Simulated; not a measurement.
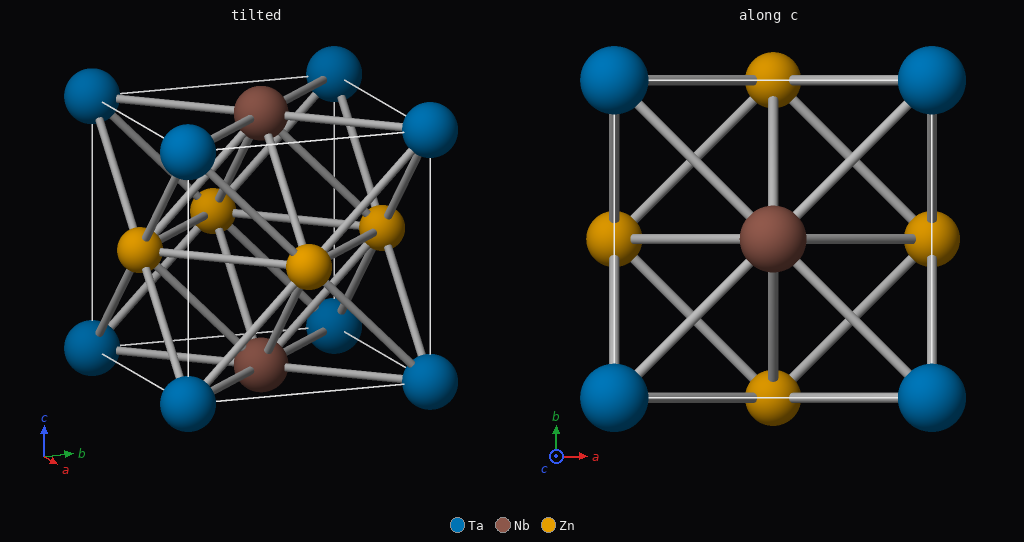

The crystal in a ball-and-stick representation, seen slightly off an axis and along the c axis. The wireframe shows the conventional unit cell.

TaNbZn2, space group P4/mmm (No. 123), a = 4.018 Å, b = 4.018 Å, c = 3.994 Å, α = 90.00°, β = 90.00°, γ = 90.00°. It derives from a structure type filled with these elements by a generator (whether the compound takes this form wasn't checked). Earlier steps of the study may have refined or changed the cell and positions. A calculation with the program used it as input.

This one geometry was computed with an electronic-structure code (DFT, plane waves, PAW) at three levels of theory: PBE, LDA and r2SCAN.

Which level gives the highest pressure at this volume, and what does that say about its equilibrium volume?

Answer. Highest: PBE (0.0 GPa), which points to the largest equilibrium volume. Lowest, with the smallest volume: LDA (-10.5 GPa). Levels within 0.5 GPa of each other can't be told apart.

How does the band gap change with the level of theory?

Answer. All levels give a metal.

Collect the results in a table.

Answer.
| level | cutoff (eV) | k-mesh of the run's cell | gap (eV) | pressure (GPa) |
| --- | --- | --- | --- | --- |
| PBE | 420 | 12×12×12 | metal | 0.0 |
| LDA | 420 | 12×12×12 | metal | -10.5 |
| r2SCAN | 500 | 12×12×12 | metal | -3.2 |

Gaps are taken on the k-mesh, the band path or extra points of each run.

Wall time of the runs with 4 atoms in the input: LDA single point, 54 s; PBE single point, 55 s; r2SCAN single point, 79 s. They ran on one thread of Intel Xeon 6975P-C (Granite Rapids). Launch command: `dft run input.yaml --threads 1 --pin off --max-ram 3072MiB --backend cpu --events-out ev --progress --plain --runs-dir out`. This isn't a like-for-like benchmark. The hosts were shared, so the times are rough. The program was a development build.
